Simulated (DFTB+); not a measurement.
# C5H6 (charge +1): energy and gradient calculation

System: C5H6 (3-Penten-1-yne, (E)-), charge +1, multiplicity 2.
Method: DFTB3, U-SCC, dispersion D3(BJ) (DFTB+ 25.1).

The geometry is that of the parent species in another charge or spin state. The geometry comes from this level: GFN2-xTB.

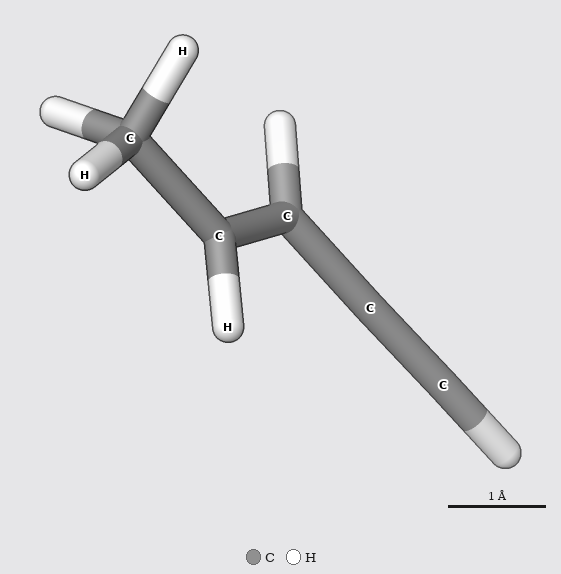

Fig. 1: The input geometry (stick view, seen at a tilt).

**Input (dftb_in.hsd)**
```
Geometry = GenFormat {
  <<< "geo.gen"
}

Hamiltonian = DFTB {
  SCC = Yes
  SlaterKosterFiles = Type2FileNames {
    Prefix = "slakos/"
    Separator = ""
    Suffix = ".spl"
    LowerCaseTypeName = Yes
  }
  MaxAngularMomentum = {
    C = "p"
    H = "s"
  }
  ThirdOrderFull = Yes
  HubbardDerivs = {
    C = -0.1492
    H = -0.1857
  }
  HCorrection = Damping {
    Exponent = 4.0
  }
  Charge = 1
  SCCTolerance = 1e-08
  MaxSCCIterations = 300
  Filling = Fermi {
    Temperature [K] = 300
  }
  SpinPolarisation = Colinear {
    UnpairedElectrons = 1
  }
  SpinConstants = {
    ShellResolvedSpin = No
    C = -0.023
    H = -0.072
  }
  Dispersion = DftD3 {
    Damping = BeckeJohnson {
      a1 = 0.5719
      a2 = 3.6017
    }
    s6 = 1.0
    s8 = 0.5883
  }
}

Analysis = {
  PrintForces = Yes
}

Options = {
  WriteResultsTag = Yes
}

ParserOptions = {
  ParserVersion = 14
}
```

**File geo.gen**
```
11 C
C H
   1  1     -1.414960      1.962570      1.813790
   2  1     -0.800440      1.076680      1.284230
   3  1     -0.063740      0.033980      0.687320
   4  1      0.096950     -0.093130     -0.628540
   5  1      0.878180     -1.200270     -1.260510
   6  2     -1.963490      2.730780      2.270520
   7  2      0.377680     -0.678810      1.374310
   8  2     -0.354150      0.634330     -1.289440
   9  2      1.913800     -1.182250     -0.920840
  10  2      0.869590     -1.114390     -2.343670
  11  2      0.460580     -2.169480     -0.987180
```

Command:
```bash
dftb+ > run.log
```

**Output**
```
|  DFTB+ development version (commit: a23bfb2)

Reading input file 'dftb_in.hsd'
Parser version: 14

--------------------------------------------------------------------------------
Reading SK-files:
./slakos/cc.spl
./slakos/ch.spl
./slakos/hh.spl
Done.

Processed input in HSD format written to 'dftb_pin.hsd'

Starting initialization...
--------------------------------------------------------------------------------
WARNING!
-> Dipole printed for a charged system : origin dependent quantity
OpenMP threads:              1
Chosen random seed:          2143157305
Current stacksize:           unlimited
Mode:                        Static calculation
Self consistent charges:     Yes
SCC-tolerance:                 0.100000E-07
Max. scc iterations:                    300
Shell resolved Hubbard:      No
Spin polarisation:           Yes
Nr. of up electrons:            13.000000
Nr. of down electrons:          12.000000
Periodic boundaries:         No
Electronic solver:           Relatively robust
Mixer:                       Broyden mixer
Mixing parameter:                  0.200000
Nr. of chrg. vec. in memory:            300
Max. SCC-cycles:                        300
Electronic temperature:              0.950045E-03 H      0.258520E-01 eV
Initial charges:             Set automatically (system chrg:   0.100E+01)
Included shells:             C:  s, p
                             H:  s
s-dftd3 library version:     1.0.0
-> damping function:         rational damping
Spin coupling constants:     C   1(s)-1(s):  -0.230000E-01
                             C   1(s)-2(p):  -0.230000E-01
                             C   2(p)-1(s):  -0.230000E-01
                             C   2(p)-2(p):  -0.230000E-01
                             H   1(s)-1(s):  -0.720000E-01
Full 3rd order correction    Yes
Damped SCC                   Yes
Damped species(s):           H
Extra options:
                             Mulliken analysis
                             Force calculation
Force type                   original

--------------------------------------------------------------------------------

***  Geometry step: 0

 iSCC Total electronic   Diff electronic      SCC error
    1   -0.10799776E+02    0.00000000E+00    0.53600954E+00
    2   -0.10776817E+02   -0.10799776E+02    0.26287284E+00
    3   -0.10808181E+02    0.22959152E-01    0.12730509E+00
    4   -0.10813456E+02   -0.31363900E-01    0.32946176E-01
    5   -0.10813804E+02   -0.52743311E-02    0.15486381E-01
    6   -0.10813826E+02   -0.34814776E-03    0.65578209E-02
    7   -0.10813830E+02   -0.22241887E-04    0.61897858E-02
    8   -0.10813833E+02   -0.40711126E-05    0.26622988E-02
    9   -0.10813833E+02   -0.31795579E-05    0.24365595E-02
   10   -0.10813834E+02    0.18168017E-06    0.44982194E-03
   11   -0.10813834E+02   -0.11262405E-05    0.23730683E-03
   12   -0.10813834E+02   -0.11834000E-07    0.95001043E-04
   13   -0.10813834E+02   -0.62090937E-08    0.51564752E-04
   14   -0.10813834E+02   -0.12450112E-08    0.60424836E-05
   15   -0.10813834E+02   -0.30892622E-09    0.23138772E-05
   16   -0.10813834E+02   -0.78852480E-11    0.84695087E-06
   17   -0.10813834E+02   -0.20143887E-11    0.83151571E-07
   18   -0.10813834E+02   -0.19539925E-12    0.11744987E-06
   19   -0.10813834E+02   -0.88817842E-14    0.10638766E-07
   20   -0.10813834E+02    0.53290705E-14    0.20658126E-08

Total Energy:                      -10.4161656399 H         -283.4383 eV
Extrapolated to 0K:                -10.4161656410 H         -283.4383 eV
Total Mermin free energy:          -10.4161656421 H         -283.4383 eV
Force related energy:              -10.4161656421 H         -283.4383 eV

--------------------------------------------------------------------------------
--------------------------------------------------------------------------------
SCC                                    +       0.01 ( 83.3%)       0.03 ( 90.9%)
--------------------------------------------------------------------------------
Missing                                +       0.00 ( 16.7%)       0.00 (  9.1%)
Total                                  =       0.02 (100.0%)       0.03 (100.0%)
--------------------------------------------------------------------------------
```

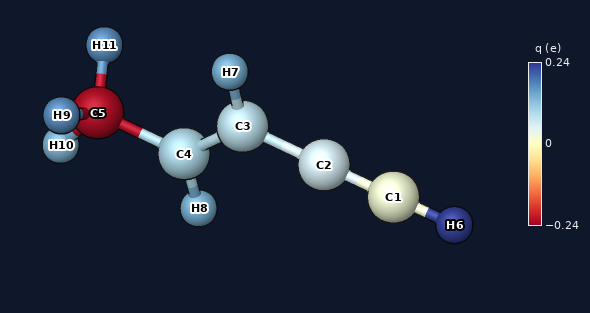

Fig. 2: Mulliken charges, as the colour of each atom (ball-and-stick view, seen at a tilt; atoms are numbered from 1 in the order of the input). By element: C −0.22 to +0.09 and H +0.13 to +0.23 e.

**Key numbers**

| quantity | value |
| --- | --- |
| outcome | converged |
| total energy | −10.416166 hartree |
| dispersion energy | −0.008067 hartree |
| basis functions | 26 |
| largest force | 4.826 eV/Å |
| hardware | 1 thread of Intel Xeon (Sapphire Rapids), 16 GiB of memory available, shared host |
| peak memory | 0.067 GiB |

Also noted for this run: third-order terms on a second-order parameter set.

Run time: the DFTB+ run behind this (11 atoms in its input) needed 0.08 s of wall time on one thread of Intel Xeon Platinum 8488C (Sapphire Rapids). The machine was shared, so the time is rough.
